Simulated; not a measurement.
**GaSiH7O3: molecular dynamics (part 1 of 3)**

GaSiH7O3, computed with RKS PBE0/def2-SVP.

It belongs to a series of runs on one base structure; here: dynamics from the highest image of the converged band.

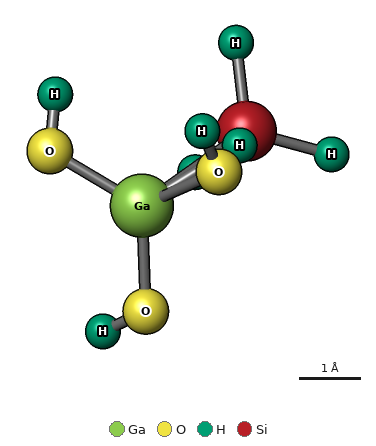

*The starting structure (ball-and-stick view, seen at a tilt). Sticks mark near contacts.*

Input file
```yaml
crystal:
  periodic: [false, false, false]
  atoms:
    - { symbol: Ga, position_ang: [0.159945, -0.031908, 0.150522] }
    - { symbol: O, position_ang: [-0.032097, -0.429062, 2.009871] }
    - { symbol: H, position_ang: [-0.847128, -0.869474, 2.290332] }
    - { symbol: O, position_ang: [1.813263, -0.365201, -0.400739] }
    - { symbol: H, position_ang: [1.915254, -0.294365, -1.355599] }
    - { symbol: O, position_ang: [-1.254789, -0.280836, -0.910354] }
    - { symbol: H, position_ang: [-2.047108, 0.207065, -0.665682] }
    - { symbol: Si, position_ang: [-0.02938, 2.535028, 1.063567] }
    - { symbol: H, position_ang: [0.921064, 3.237792, 1.977919] }
    - { symbol: H, position_ang: [0.401136, 2.842646, -0.343138] }
    - { symbol: H, position_ang: [-1.401725, 3.11392, 1.22146] }
    - { symbol: H, position_ang: [-0.121133, 0.873192, 1.81434] }
basis:
  gaussian: { orbitals: def2-SVP }
hamiltonian:
  xc: pbe0
md:
  timestep: 0.5
  n_steps: 200
  ensemble: nve
  temperature: 100.0
  initial_velocities: maxwell_boltzmann
  seed: 6144
```

Run on 4 threads of Arm Neoverse V1, 24 GiB of memory available, shared host.

Run as:
```bash
dft run input.yaml --threads 4 --pin off --max-ram 5120MiB --backend cpu --events-out ev --progress --plain --runs-dir out
```

What the program printed
```
Engine: dft, aarch64-unknown-linux-gnu
Functional definition: PBE0
  parameter a = 0.25
  parameter kappa = 0.804
  parameter beta = 0.06672455060314922
  exchange = (1 - a)*pbe_x(kappa = kappa, mu = beta*pi^2/3) + a*exact_x
  correlation = pbe_c(beta = beta)
1312 factors; integrals over basis functions are off by at most 4.8e-4 eV
mean field evaluation 1: about -66468.5694 eV, gradient 8.3e1 eV
mean field evaluation 2: about -66439.3964 eV, gradient 1.5e2 eV
mean field evaluation 4: about -66480.3032 eV, gradient 5.3e0 eV
mean field evaluation 8: about -66480.3585 eV, gradient 2.3e-1 eV
mean field evaluation 16: about -66480.3586 eV, gradient 3.3e-5 eV
mean field -66480.35863736 eV, -2443.1081179173 hartree, gradient 3.3e-5 eV, S^2 0.000000; 0 other end points of the search recorded, 0 dependent functions left out
the calculation of the forces begins
reference -66480.35867015 eV, -2443.1081191223 hartree; 38, 38 occupied and 89, 89 virtual orbitals, 1312 factors
md step     0: t =     0.00 fs  T =   100.0 K  F+E_penalty+E_count = -66480.35863736 eV  E_kin = 0.129260 eV  conserved = -66480.22937736 eV  (27 SCF iters)
these checks for a lower state are left out or cut short: starts, cluster_reference, orbital_swaps, neighbouring_geometries, increment
1312 factors; integrals over basis functions are off by at most 4.9e-4 eV
mean field -66480.35720394 eV, -2443.1080652403 hartree, gradient 5.3e-5 eV, S^2 0.000000; 0 other end points of the search recorded, 0 dependent functions left out
the calculation of the forces begins
reference -66480.35723672 eV, -2443.1080664450 hartree; 38, 38 occupied and 89, 89 virtual orbitals, 1312 factors
md step     1: t =     0.50 fs  T =    98.9 K  F+E_penalty+E_count = -66480.35720394 eV  E_kin = 0.127854 eV  conserved = -66480.22934981 eV  (26 SCF iters)
[... from here on the SCF iterations and repeated set-up lines of each step are left out, up to the last step ...]
md step     2: t =     1.00 fs  T =    96.0 K  F+E_penalty+E_count = -66480.35337637 eV  E_kin = 0.124089 eV  conserved = -66480.22928767 eV  (26 SCF iters)
md step     3: t =     1.50 fs  T =    92.0 K  F+E_penalty+E_count = -66480.34810101 eV  E_kin = 0.118886 eV  conserved = -66480.22921505 eV  (26 SCF iters)
md step     4: t =     2.00 fs  T =    87.7 K  F+E_penalty+E_count = -66480.34249168 eV  E_kin = 0.113334 eV  conserved = -66480.22915815 eV  (26 SCF iters)
md step     5: t =     2.50 fs  T =    83.8 K  F+E_penalty+E_count = -66480.33742802 eV  E_kin = 0.108296 eV  conserved = -66480.22913197 eV  (26 SCF iters)
md step     6: t =     3.00 fs  T =    80.6 K  F+E_penalty+E_count = -66480.33332445 eV  E_kin = 0.104191 eV  conserved = -66480.22913304 eV  (26 SCF iters)
md step     7: t =     3.50 fs  T =    78.2 K  F+E_penalty+E_count = -66480.33017944 eV  E_kin = 0.101036 eV  conserved = -66480.22914386 eV  (26 SCF iters)
md step     8: t =     4.00 fs  T =    76.4 K  F+E_penalty+E_count = -66480.32783972 eV  E_kin = 0.098694 eV  conserved = -66480.22914529 eV  (26 SCF iters)
md step     9: t =     4.50 fs  T =    75.2 K  F+E_penalty+E_count = -66480.32629232 eV  E_kin = 0.097164 eV  conserved = -66480.22912837 eV  (26 SCF iters)
md step    10: t =     5.00 fs  T =    74.8 K  F+E_penalty+E_count = -66480.32580482 eV  E_kin = 0.096706 eV  conserved = -66480.22909836 eV  (26 SCF iters)
md step    11: t =     5.50 fs  T =    75.6 K  F+E_penalty+E_count = -66480.32684762 eV  E_kin = 0.097777 eV  conserved = -66480.22907052 eV  (26 SCF iters)
md step    12: t =     6.00 fs  T =    78.0 K  F+E_penalty+E_count = -66480.32986066 eV  E_kin = 0.100799 eV  conserved = -66480.22906131 eV  (26 SCF iters)
md step    13: t =     6.50 fs  T =    81.9 K  F+E_penalty+E_count = -66480.33499915 eV  E_kin = 0.105919 eV  conserved = -66480.22908005 eV  (26 SCF iters)
md step    14: t =     7.00 fs  T =    87.3 K  F+E_penalty+E_count = -66480.34199022 eV  E_kin = 0.112866 eV  conserved = -66480.22912418 eV  (26 SCF iters)
md step    15: t =     7.50 fs  T =    93.6 K  F+E_penalty+E_count = -66480.35017614 eV  E_kin = 0.120997 eV  conserved = -66480.22917931 eV  (26 SCF iters)
md step    16: t =     8.00 fs  T =   100.2 K  F+E_penalty+E_count = -66480.35874050 eV  E_kin = 0.129515 eV  conserved = -66480.22922545 eV  (26 SCF iters)
md step    17: t =     8.50 fs  T =   106.6 K  F+E_penalty+E_count = -66480.36702819 eV  E_kin = 0.137783 eV  conserved = -66480.22924513 eV  (26 SCF iters)
md step    18: t =     9.00 fs  T =   112.6 K  F+E_penalty+E_count = -66480.37481792 eV  E_kin = 0.145584 eV  conserved = -66480.22923350 eV  (26 SCF iters)
md step    19: t =     9.50 fs  T =   118.5 K  F+E_penalty+E_count = -66480.38239553 eV  E_kin = 0.153191 eV  conserved = -66480.22920403 eV  (26 SCF iters)
md step    20: t =    10.00 fs  T =   124.7 K  F+E_penalty+E_count = -66480.39034883 eV  E_kin = 0.161165 eV  conserved = -66480.22918422 eV  (28 SCF iters)
md step    21: t =    10.50 fs  T =   131.5 K  F+E_penalty+E_count = -66480.39914688 eV  E_kin = 0.169943 eV  conserved = -66480.22920344 eV  (26 SCF iters)
md step    22: t =    11.00 fs  T =   138.8 K  F+E_penalty+E_count = -66480.40870030 eV  E_kin = 0.179425 eV  conserved = -66480.22927571 eV  (26 SCF iters)
md step    23: t =    11.50 fs  T =   146.0 K  F+E_penalty+E_count = -66480.41815135 eV  E_kin = 0.188761 eV  conserved = -66480.22939041 eV  (26 SCF iters)
md step    24: t =    12.00 fs  T =   152.0 K  F+E_penalty+E_count = -66480.42604022 eV  E_kin = 0.196526 eV  conserved = -66480.22951448 eV  (26 SCF iters)
md step    25: t =    12.50 fs  T =   155.7 K  F+E_penalty+E_count = -66480.43081184 eV  E_kin = 0.201208 eV  conserved = -66480.22960378 eV  (26 SCF iters)
md step    26: t =    13.00 fs  T =   156.2 K  F+E_penalty+E_count = -66480.43147571 eV  E_kin = 0.201856 eV  conserved = -66480.22961941 eV  (26 SCF iters)
md step    27: t =    13.50 fs  T =   153.7 K  F+E_penalty+E_count = -66480.42817587 eV  E_kin = 0.198633 eV  conserved = -66480.22954245 eV  (26 SCF iters)
md step    28: t =    14.00 fs  T =   149.4 K  F+E_penalty+E_count = -66480.42246075 eV  E_kin = 0.193081 eV  conserved = -66480.22937964 eV  (26 SCF iters)
md step    29: t =    14.50 fs  T =   145.4 K  F+E_penalty+E_count = -66480.41713505 eV  E_kin = 0.187967 eV  conserved = -66480.22916782 eV  (26 SCF iters)
md step    30: t =    15.00 fs  T =   144.4 K  F+E_penalty+E_count = -66480.41565694 eV  E_kin = 0.186688 eV  conserved = -66480.22896853 eV  (26 SCF iters)
md step    31: t =    15.50 fs  T =   148.8 K  F+E_penalty+E_count = -66480.42118679 eV  E_kin = 0.192337 eV  conserved = -66480.22884960 eV  (26 SCF iters)
md step    32: t =    16.00 fs  T =   159.9 K  F+E_penalty+E_count = -66480.43556817 eV  E_kin = 0.206710 eV  conserved = -66480.22885857 eV  (26 SCF iters)
md step    33: t =    16.50 fs  T =   177.7 K  F+E_penalty+E_count = -66480.45863668 eV  E_kin = 0.229636 eV  conserved = -66480.22900039 eV  (26 SCF iters)
md step    34: t =    17.00 fs  T =   200.3 K  F+E_penalty+E_count = -66480.48817836 eV  E_kin = 0.258947 eV  conserved = -66480.22923169 eV  (26 SCF iters)
md step    35: t =    17.50 fs  T =   225.2 K  F+E_penalty+E_count = -66480.52058733 eV  E_kin = 0.291103 eV  conserved = -66480.22948467 eV  (26 SCF iters)
md step    36: t =    18.00 fs  T =   249.3 K  F+E_penalty+E_count = -66480.55190729 eV  E_kin = 0.322214 eV  conserved = -66480.22969361 eV  (26 SCF iters)
md step    37: t =    18.50 fs  T =   270.0 K  F+E_penalty+E_count = -66480.57881231 eV  E_kin = 0.348989 eV  conserved = -66480.22982343 eV  (26 SCF iters)
md step    38: t =    19.00 fs  T =   285.7 K  F+E_penalty+E_count = -66480.59916824 eV  E_kin = 0.369300 eV  conserved = -66480.22986869 eV  (26 SCF iters)
md step    39: t =    19.50 fs  T =   295.8 K  F+E_penalty+E_count = -66480.61214825 eV  E_kin = 0.382308 eV  conserved = -66480.22984064 eV  (26 SCF iters)
md step    40: t =    20.00 fs  T =   300.4 K  F+E_penalty+E_count = -66480.61809266 eV  E_kin = 0.388340 eV  conserved = -66480.22975253 eV  (26 SCF iters)
md step    41: t =    20.50 fs  T =   300.7 K  F+E_penalty+E_count = -66480.61832758 eV  E_kin = 0.388715 eV  conserved = -66480.22961277 eV  (26 SCF iters)
md step    42: t =    21.00 fs  T =   298.3 K  F+E_penalty+E_count = -66480.61502222 eV  E_kin = 0.385589 eV  conserved = -66480.22943308 eV  (28 SCF iters)
md step    43: t =    21.50 fs  T =   295.3 K  F+E_penalty+E_count = -66480.61100243 eV  E_kin = 0.381769 eV  conserved = -66480.22923333 eV  (26 SCF iters)
md step    44: t =    22.00 fs  T =   294.3 K  F+E_penalty+E_count = -66480.60942785 eV  E_kin = 0.380385 eV  conserved = -66480.22904310 eV  (26 SCF iters)
md step    45: t =    22.50 fs  T =   297.4 K  F+E_penalty+E_count = -66480.61331151 eV  E_kin = 0.384414 eV  conserved = -66480.22889774 eV  (26 SCF iters)
md step    46: t =    23.00 fs  T =   306.5 K  F+E_penalty+E_count = -66480.62496393 eV  E_kin = 0.396137 eV  conserved = -66480.22882717 eV  (26 SCF iters)
md step    47: t =    23.50 fs  T =   322.3 K  F+E_penalty+E_count = -66480.64551273 eV  E_kin = 0.416664 eV  conserved = -66480.22884829 eV  (26 SCF iters)
md step    48: t =    24.00 fs  T =   344.8 K  F+E_penalty+E_count = -66480.67462861 eV  E_kin = 0.445667 eV  conserved = -66480.22896163 eV  (26 SCF iters)
md step    49: t =    24.50 fs  T =   372.4 K  F+E_penalty+E_count = -66480.71052783 eV  E_kin = 0.481378 eV  conserved = -66480.22914964 eV  (26 SCF iters)
md step    50: t =    25.00 fs  T =   403.0 K  F+E_penalty+E_count = -66480.75025599 eV  E_kin = 0.520873 eV  conserved = -66480.22938256 eV  (26 SCF iters)
md step    51: t =    25.50 fs  T =   433.7 K  F+E_penalty+E_count = -66480.79017844 eV  E_kin = 0.560555 eV  conserved = -66480.22962314 eV  (25 SCF iters)
md step    52: t =    26.00 fs  T =   461.7 K  F+E_penalty+E_count = -66480.82657827 eV  E_kin = 0.596744 eV  conserved = -66480.22983413 eV  (25 SCF iters)
md step    53: t =    26.50 fs  T =   484.5 K  F+E_penalty+E_count = -66480.85625693 eV  E_kin = 0.626275 eV  conserved = -66480.22998220 eV  (25 SCF iters)
md step    54: t =    27.00 fs  T =   500.6 K  F+E_penalty+E_count = -66480.87707426 eV  E_kin = 0.647038 eV  conserved = -66480.23003650 eV  (25 SCF iters)
md step    55: t =    27.50 fs  T =   509.4 K  F+E_penalty+E_count = -66480.88841463 eV  E_kin = 0.658443 eV  conserved = -66480.22997172 eV  (25 SCF iters)
md step    56: t =    28.00 fs  T =   512.0 K  F+E_penalty+E_count = -66480.89153864 eV  E_kin = 0.661760 eV  conserved = -66480.22977895 eV  (25 SCF iters)
md step    57: t =    28.50 fs  T =   510.7 K  F+E_penalty+E_count = -66480.88967369 eV  E_kin = 0.660192 eV  conserved = -66480.22948119 eV  (25 SCF iters)
md step    58: t =    29.00 fs  T =   509.4 K  F+E_penalty+E_count = -66480.88760273 eV  E_kin = 0.658455 eV  conserved = -66480.22914742 eV  (25 SCF iters)
md step    59: t =    29.50 fs  T =   511.9 K  F+E_penalty+E_count = -66480.89058096 eV  E_kin = 0.661700 eV  conserved = -66480.22888061 eV  (26 SCF iters)
md step    60: t =    30.00 fs  T =   521.4 K  F+E_penalty+E_count = -66480.90277233 eV  E_kin = 0.673996 eV  conserved = -66480.22877663 eV  (26 SCF iters)
md step    61: t =    30.50 fs  T =   539.2 K  F+E_penalty+E_count = -66480.92581328 eV  E_kin = 0.696938 eV  conserved = -66480.22887522 eV  (26 SCF iters)
md step    62: t =    31.00 fs  T =   564.0 K  F+E_penalty+E_count = -66480.95821003 eV  E_kin = 0.729072 eV  conserved = -66480.22913829 eV  (26 SCF iters)
md step    63: t =    31.50 fs  T =   592.9 K  F+E_penalty+E_count = -66480.99588227 eV  E_kin = 0.766409 eV  conserved = -66480.22947324 eV  (26 SCF iters)
md step    64: t =    32.00 fs  T =   621.8 K  F+E_penalty+E_count = -66481.03354504 eV  E_kin = 0.803768 eV  conserved = -66480.22977665 eV  (26 SCF iters)
md step    65: t =    32.50 fs  T =   647.0 K  F+E_penalty+E_count = -66481.06626943 eV  E_kin = 0.836293 eV  conserved = -66480.22997655 eV  (26 SCF iters)
md step    66: t =    33.00 fs  T =   665.8 K  F+E_penalty+E_count = -66481.09063014 eV  E_kin = 0.860586 eV  conserved = -66480.23004412 eV  (26 SCF iters)
md step    67: t =    33.50 fs  T =   677.1 K  F+E_penalty+E_count = -66481.10522165 eV  E_kin = 0.875236 eV  conserved = -66480.22998563 eV  (26 SCF iters)
md step    68: t =    34.00 fs  T =   681.4 K  F+E_penalty+E_count = -66481.11062600 eV  E_kin = 0.880796 eV  conserved = -66480.22982997 eV  (25 SCF iters)
md step    69: t =    34.50 fs  T =   680.3 K  F+E_penalty+E_count = -66481.10901475 eV  E_kin = 0.879399 eV  conserved = -66480.22961547 eV  (26 SCF iters)
md step    70: t =    35.00 fs  T =   676.3 K  F+E_penalty+E_count = -66481.10354779 eV  E_kin = 0.874159 eV  conserved = -66480.22938846 eV  (26 SCF iters)
md step    71: t =    35.50 fs  T =   671.9 K  F+E_penalty+E_count = -66481.09765992 eV  E_kin = 0.868468 eV  conserved = -66480.22919191 eV  (26 SCF iters)
md step    72: t =    36.00 fs  T =   669.4 K  F+E_penalty+E_count = -66481.09437463 eV  E_kin = 0.865317 eV  conserved = -66480.22905713 eV  (26 SCF iters)
md step    73: t =    36.50 fs  T =   670.6 K  F+E_penalty+E_count = -66481.09579889 eV  E_kin = 0.866804 eV  conserved = -66480.22899470 eV  (26 SCF iters)
md step    74: t =    37.00 fs  T =   676.1 K  F+E_penalty+E_count = -66481.10293833 eV  E_kin = 0.873945 eV  conserved = -66480.22899331 eV  (26 SCF iters)
md step    75: t =    37.50 fs  T =   686.1 K  F+E_penalty+E_count = -66481.11584681 eV  E_kin = 0.886816 eV  conserved = -66480.22903114 eV  (25 SCF iters)
md step    76: t =    38.00 fs  T =   700.0 K  F+E_penalty+E_count = -66481.13396015 eV  E_kin = 0.904873 eV  conserved = -66480.22908751 eV  (25 SCF iters)
md step    77: t =    38.50 fs  T =   717.4 K  F+E_penalty+E_count = -66481.15640538 eV  E_kin = 0.927250 eV  conserved = -66480.22915494 eV  (25 SCF iters)
md step    78: t =    39.00 fs  T =   737.2 K  F+E_penalty+E_count = -66481.18211953 eV  E_kin = 0.952879 eV  conserved = -66480.22924021 eV  (25 SCF iters)
md step    79: t =    39.50 fs  T =   758.5 K  F+E_penalty+E_count = -66481.20975834 eV  E_kin = 0.980402 eV  conserved = -66480.22935659 eV  (25 SCF iters)
md step    80: t =    40.00 fs  T =   779.8 K  F+E_penalty+E_count = -66481.23750746 eV  E_kin = 1.007995 eV  conserved = -66480.22951224 eV  (25 SCF iters)
md step    81: t =    40.50 fs  T =   799.4 K  F+E_penalty+E_count = -66481.26297460 eV  E_kin = 1.033275 eV  conserved = -66480.22969980 eV  (25 SCF iters)
md step    82: t =    41.00 fs  T =   815.0 K  F+E_penalty+E_count = -66481.28332782 eV  E_kin = 1.053439 eV  conserved = -66480.22988892 eV  (25 SCF iters)
md step    83: t =    41.50 fs  T =   824.5 K  F+E_penalty+E_count = -66481.29577490 eV  E_kin = 1.065746 eV  conserved = -66480.23002927 eV  (25 SCF iters)
md step    84: t =    42.00 fs  T =   826.5 K  F+E_penalty+E_count = -66481.29834576 eV  E_kin = 1.068283 eV  conserved = -66480.23006322 eV  (25 SCF iters)
md step    85: t =    42.50 fs  T =   820.7 K  F+E_penalty+E_count = -66481.29077707 eV  E_kin = 1.060831 eV  conserved = -66480.22994590 eV  (26 SCF iters)
md step    86: t =    43.00 fs  T =   808.8 K  F+E_penalty+E_count = -66481.27515766 eV  E_kin = 1.045483 eV  conserved = -66480.22967423 eV  (25 SCF iters)
md step    87: t =    43.50 fs  T =   794.2 K  F+E_penalty+E_count = -66481.25592193 eV  E_kin = 1.026617 eV  conserved = -66480.22930465 eV  (25 SCF iters)
md step    88: t =    44.00 fs  T =   781.4 K  F+E_penalty+E_count = -66481.23893561 eV  E_kin = 1.009989 eV  conserved = -66480.22894691 eV  (25 SCF iters)
md step    89: t =    44.50 fs  T =   774.5 K  F+E_penalty+E_count = -66481.22980061 eV  E_kin = 1.001076 eV  conserved = -66480.22872437 eV  (24 SCF iters)
```

The PBE0/def2-SVP dynamics run behind this (12 atoms in its input) needed 8.2 min (wall time) on 4 threads of Arm Neoverse V1. The machine was shared, so the time is rough. The program was a development build.
